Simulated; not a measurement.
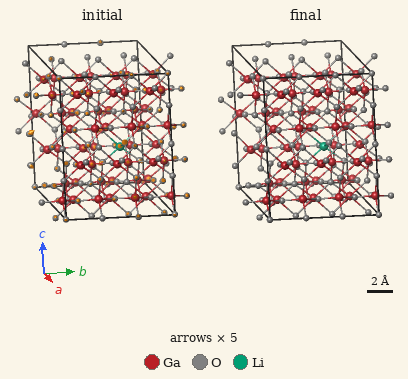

The structure of a defect cell of composition Ga$_{47}$O$_{72}$Li before (left) and after (right) a relaxation, at one scale. The orange arrows give the displacements, 5 times their true length.

The picture is a ball-and-stick view of the cell of the calculation (origin shifted), seen slightly off an axis.

The calculation used DFT, PBEsol, PAW, plane waves. (plane-wave cutoff 420 eV; k-point mesh 1 × 1 × 1; mesh shifted by (0.25, 0.25, 0.25); collinear spin; atoms relaxed in a fixed cell; force threshold 0.03 eV/Å; at most 80 steps)

> What changed between the two?

The largest move is that of an O atom, 0.16 Å roughly along [0 −3 1]. By element the largest moves are O 0.16 Å, Li 0.08 Å, Ga 0.07 Å. The cell stays as it was. Near-neighbour distances that change, for instance: Ga–O 2.115 → 1.992 Å, Ga–O 2.073 → 1.962 Å, Li–O 2.066 → 2.174 Å, Li–O 1.949 → 2.047 Å. Among the angles between lasting bonds that change: O–Ga–O 79.4° → 88.4°, O–Ga–O 79.1° → 87.2°, O–Ga–O 80.8° → 88.6°. After 7 geometry steps the energy has fallen by 1.355 eV per cell of the calculation. The largest force component goes from 1.5 to 0.0073 eV/Å. Cost: 44 s on 1 × NVIDIA H100 80GB HBM3 with 4 threads of AMD EPYC 7R13 Processor, peak memory 1.8 GiB.
